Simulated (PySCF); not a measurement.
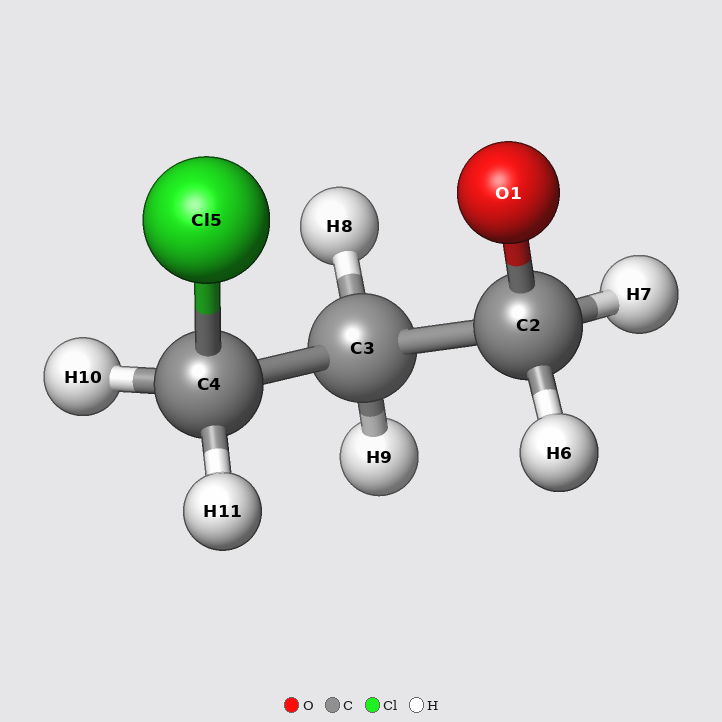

The species is neutral and a spin doublet. Computed geometry: GFN2-xTB optimisation. No frequency run is at hand to confirm it as a minimum. Method: UKS B3LYP, pcH-1 on C Cl H O, non-relativistic (PySCF 2.14.0).

Give the isotropic hyperfine couplings (Fermi-contact term alone) of O1, C2, C3, C4, Cl5, H6, H7, H8, H9, H10, H11.

| atom | isotope | a_iso (MHz) |
| --- | --- | --- |
| O1 | 17O | −67.2 |
| C2 | 13C | −35.4 |
| C3 | 13C | 15.5 |
| C4 | 13C | −7.8 |
| Cl5 | 35Cl | 48.0 |
| H6 | 1H | 1.9 |
| H7 | 1H | 205.4 |
| H8 | 1H | −4.2 |
| H9 | 1H | −4.8 |
| H10 | 1H | 22.6 |
| H11 | 1H | 0.4 |

Time and hardware: the PySCF run behind this (11 atoms in its input) took 81 s of wall time on one thread (processor not recorded).
